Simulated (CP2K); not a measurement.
**PBE0/TZV2P-MOLOPT-PBE0-GTH (core potential) run of NaBr (SMILES [Na][Br])**

What is the energy change on altering one bond length of NaBr at PBE0/TZV2P-MOLOPT-PBE0-GTH (core potential)? 

The results are computed with CP2K 2026.2.

2 further runs of the same task are left out: 1 that didn't finish, 1 set aside as unsound or not needed.

**1. Starting point**

NaBr has 2 atoms, charge 0, and is taken as a singlet. SMILES: `[Na][Br]`. Geometry: relaxed at PBE0-D4/def2-TZVP.

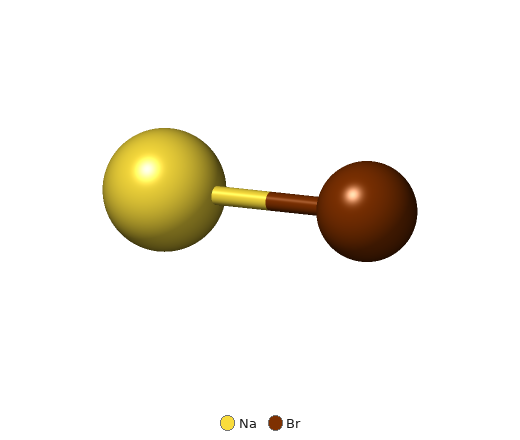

Viewed from a chosen angle; sodium yellow, bromine brown.

**2. The energy at PBE0/TZV2P-MOLOPT-PBE0-GTH (core potential)**

Contents of mol.inp:

```
&GLOBAL
  PROJECT mol
  RUN_TYPE ENERGY
  PRINT_LEVEL MEDIUM
&END

&FORCE_EVAL
  METHOD QUICKSTEP
  &DFT
    BASIS_SET_FILE_NAME BASIS_MOLOPT_UZH
    BASIS_SET_FILE_NAME BASIS_ADMM_UZH
    POTENTIAL_FILE_NAME POTENTIAL_UZH
    &QS
      METHOD GPW
      EPS_DEFAULT 1.0E-10
    &END
    &MGRID
      CUTOFF 400
      REL_CUTOFF 50
      NGRIDS 4
    &END
    &POISSON
      PERIODIC NONE
      POISSON_SOLVER MULTIPOLE
    &END
    &SCF
      SCF_GUESS ATOMIC
      EPS_SCF 1.0E-06
      MAX_SCF 80
      ADDED_MOS 5
      &DIAGONALIZATION
        ALGORITHM STANDARD
      &END
      &MIXING
        METHOD DIRECT_P_MIXING
        ALPHA 0.4
      &END
    &END
    &XC
      &XC_FUNCTIONAL
        &PBE
          SCALE_X 0.75
          SCALE_C 1.0
        &END
      &END
      &HF
        FRACTION 0.25
        &SCREENING
          EPS_SCHWARZ 1.0E-09
        &END
        &MEMORY
          MAX_MEMORY 1050
        &END
      &END
    &END
    &AUXILIARY_DENSITY_MATRIX_METHOD
      ADMM_TYPE ADMMS
      EXCH_CORRECTION_FUNC PBEX
    &END
    &PRINT
      &MOMENTS
        PERIODIC F
        REFERENCE COM
        MAX_MOMENT 1
      &END
      &MO ON
        ENERGIES T
        OCCUPATION_NUMBERS T
        NDIGITS 6
        &EACH
          QS_SCF 0
        &END
        ADD_LAST NUMERIC
      &END
      &HIRSHFELD OFF
      &END
    &END
  &END
  &SUBSYS
    &CELL
      ABC 11.5 10.2 10.5
      PERIODIC NONE
    &END
    &COORD
      SCALED T
      Na   0.59279217   0.46280588   0.55117714
      Br   0.40720783   0.53719412   0.44882286
    &END
    &KIND Na
      BASIS_SET ORB TZV2P-MOLOPT-PBE0-GTH-q9
      BASIS_SET AUX_FIT admm-tzp-q9
      POTENTIAL GTH-PBE0-q9
    &END
    &KIND Br
      BASIS_SET ORB TZV2P-MOLOPT-PBE0-GTH-q7
      BASIS_SET AUX_FIT admm-tzp-q7
      POTENTIAL GTH-PBE0-q7
    &END
  &END
&END
```

The run is started by

```
$ OMP_NUM_THREADS=1 cp2k.psmp -i mol.inp > mol.out 2>&1
```

The program printed, cut to the lines that bear on the results:

```text
CP2K| version string:                                       CP2K version 2026.2
[...]
 GLOBAL| Method name                                                        CP2K
[...]
 GLOBAL| Run type                                                         ENERGY
[...]
 DFT| Spin restricted Kohn-Sham (RKS) calculation                            RKS
 DFT| Multiplicity                                                             1
[...]
 DFT| Charge                                                                   0
[...]
 FUNCTIONAL| PBE:
 QS| Method:                                                                 GPW
[...]
 QS| Density cutoff [a.u.]:                                                200.0
[...]
 QS| Relative density cutoff [a.u.]:                                        25.0
[...]
                             - Atoms:                                          2
[...]
                             - Spherical basis functions:                     47
[...]
 Number of electrons:                                                         16
[...]
     1 P_Mix/Diag. 0.40E+00    3.5     1.34551039       -60.5320629756 -6.05E+01
[...]
    16 DIIS/Diag.  0.46E-06    3.1     0.00000069       -61.5675550076 -3.69E-12
  *** SCF run converged in    16 steps ***
[...]
  Overlap energy of the core charge distribution:               0.00000000000000
  Self energy of the core charge distribution:               -132.85932088410502
  Core Hamiltonian energy:                                     38.68234873299597
  Hartree energy:                                              42.53865548165103
  Exchange-correlation energy:                                 -7.59460918686213
  Hartree-Fock Exchange energy:                                -2.33462915123040
  Total energy:                                               -61.56755500755056
[...]
                     Mulliken Population Analysis
 #  Atom  Element  Kind  Atomic population                           Net charge
       1     Na       1          8.308234                              0.691766
       2     Br       2          7.691766                             -0.691766
 # Total charge                             16.000000                 -0.000000
[...]
  Dipole moment [Debye]
    X=  0.7609437E+01 Y= -0.2720226E+01 Z=  0.3842804E+01  Total=      8.9482008
 ENERGY| Total FORCE_EVAL ( QS ) energy [hartree]            -61.567555007550560
[...]
```

It took 50 s on 1 thread of Arm Neoverse V1, shared host; peak memory 1.1 GiB.

**3. The distorted shape, same level**

Contents of job.inp:

```
&FORCE_EVAL
   METHOD Quickstep
   &DFT
      BASIS_SET_FILE_NAME BASIS_MOLOPT_UZH
      BASIS_SET_FILE_NAME BASIS_ADMM_UZH
      POTENTIAL_FILE_NAME POTENTIAL_UZH
      &QS
         METHOD GPW
         EPS_DEFAULT 1.0E-10
      &END QS
      &MGRID
         CUTOFF 400
         REL_CUTOFF 50
         NGRIDS 4
      &END MGRID
      &POISSON
         PERIODIC NONE
         POISSON_SOLVER MULTIPOLE
      &END POISSON
      &SCF
         SCF_GUESS ATOMIC
         EPS_SCF 1.0E-06
         MAX_SCF 80
         ADDED_MOS 3
         &DIAGONALIZATION
            ALGORITHM STANDARD
         &END DIAGONALIZATION
         &MIXING
            METHOD DIRECT_P_MIXING
            ALPHA 0.4
         &END MIXING
      &END SCF
      &XC
         &XC_FUNCTIONAL
            &PBE
               SCALE_X 0.75
               SCALE_C 1.0
            &END PBE
         &END XC_FUNCTIONAL
         &HF
            FRACTION 0.25
            &SCREENING
               EPS_SCHWARZ 1.0E-09
            &END SCREENING
            &MEMORY
               MAX_MEMORY 1050
            &END MEMORY
         &END HF
      &END XC
      &AUXILIARY_DENSITY_MATRIX_METHOD
         ADMM_TYPE ADMMS
         EXCH_CORRECTION_FUNC PBEX
      &END AUXILIARY_DENSITY_MATRIX_METHOD
      &PRINT
         &MOMENTS
            PERIODIC F
            REFERENCE COM
            MAX_MOMENT 1
         &END MOMENTS
         &MO ON
            ENERGIES T
            OCCUPATION_NUMBERS T
            NDIGITS 6
            &EACH
               QS_SCF 0
            &END EACH
            ADD_LAST NUMERIC
         &END MO
         &HIRSHFELD OFF
         &END HIRSHFELD
      &END PRINT
   &END DFT
   &SUBSYS
      &CELL
         ABC 11.9 10.3 10.6
         PERIODIC NONE
      &END CELL
      &COORD
         UNIT bohr
         Na     2.6215339    -0.9320110     1.3201154
         Br    -2.0165456     0.7169243    -1.0154632
      &END COORD
      &TOPOLOGY
         &CENTER_COORDINATES
         &END CENTER_COORDINATES
      &END TOPOLOGY
      &KIND Na
         BASIS_SET ORB TZV2P-MOLOPT-PBE0-GTH-q9
         BASIS_SET AUX_FIT admm-tzp-q9
         POTENTIAL GTH-PBE0-q9
      &END KIND
      &KIND Br
         BASIS_SET ORB TZV2P-MOLOPT-PBE0-GTH-q7
         BASIS_SET AUX_FIT admm-tzp-q7
         POTENTIAL GTH-PBE0-q7
      &END KIND
   &END SUBSYS
&END FORCE_EVAL
&GLOBAL
   PROJECT job
   RUN_TYPE ENERGY
   PRINT_LEVEL MEDIUM
&END GLOBAL
```

The run is started by

```
$ OMP_NUM_THREADS=1 cp2k.psmp -i job.inp -o job.out
```

The program printed, cut to the lines that bear on the results:

```text
CP2K| version string:                                       CP2K version 2026.2
[...]
 GLOBAL| Method name                                                        CP2K
[...]
 GLOBAL| Run type                                                         ENERGY
[...]
 DFT| Spin restricted Kohn-Sham (RKS) calculation                            RKS
 DFT| Multiplicity                                                             1
[...]
 DFT| Charge                                                                   0
[...]
 FUNCTIONAL| PBE:
 QS| Method:                                                                 GPW
[...]
 QS| Density cutoff [a.u.]:                                                200.0
[...]
 QS| Relative density cutoff [a.u.]:                                        25.0
[...]
                             - Atoms:                                          2
[...]
                             - Spherical basis functions:                     47
[...]
 Number of electrons:                                                         16
[...]
     1 P_Mix/Diag. 0.40E+00    3.5     1.25567152       -60.5991425535 -6.06E+01
[...]
    14 DIIS/Diag.  0.94E-06    3.1     0.00000078       -61.5572099945 -7.95E-12
  *** SCF run converged in    14 steps ***
[...]
  Overlap energy of the core charge distribution:               0.00000000000000
  Self energy of the core charge distribution:               -132.85932088410502
  Core Hamiltonian energy:                                     38.60166512507227
  Hartree energy:                                              42.60584607242223
  Exchange-correlation energy:                                 -7.57569344937700
  Hartree-Fock Exchange energy:                                -2.32970685855299
  Total energy:                                               -61.55720999454051
[...]
                     Mulliken Population Analysis
 #  Atom  Element  Kind  Atomic population                           Net charge
       1     Na       1          8.300222                              0.699778
       2     Br       2          7.699778                             -0.699778
 # Total charge                             16.000000                  0.000000
[...]
  Dipole moment [Debye]
    X=  0.8915493E+01 Y= -0.3182055E+01 Z=  0.4501608E+01  Total=     10.4821738
 ENERGY| Total FORCE_EVAL ( QS ) energy [hartree]            -61.557209994540507
[...]
```

It took 44 s on 1 thread of Arm Neoverse V1, shared host; peak memory 1.1 GiB.

**4. Outcome**

Level: PBE0/TZV2P-MOLOPT-PBE0-GTH (core potential).

| quantity | value |
| --- | --- |
| first shape: total energy | -61.56756 Eh |
| first shape: dipole moment | 8.95 D |
| first shape: HOMO energy | -6.18 eV |
| first shape: LUMO energy | -1.63 eV |
| first shape: HOMO–LUMO gap | 4.55 eV |
| distorted shape: total energy | -61.55721 Eh |
| distorted shape: dipole moment | 10.48 D |
| distorted shape: HOMO energy | -5.77 eV |
| distorted shape: LUMO energy | -1.99 eV |
| distorted shape: HOMO–LUMO gap | 3.77 eV |
| energy change with the Na1–Br2 bond stretched from 2.507 to 2.883 Å | 0.282 eV |

In words: With the Na1–Br2 bond stretched from 2.507 to 2.883 Å the energy rises by 0.28 eV (27.2 kJ/mol).
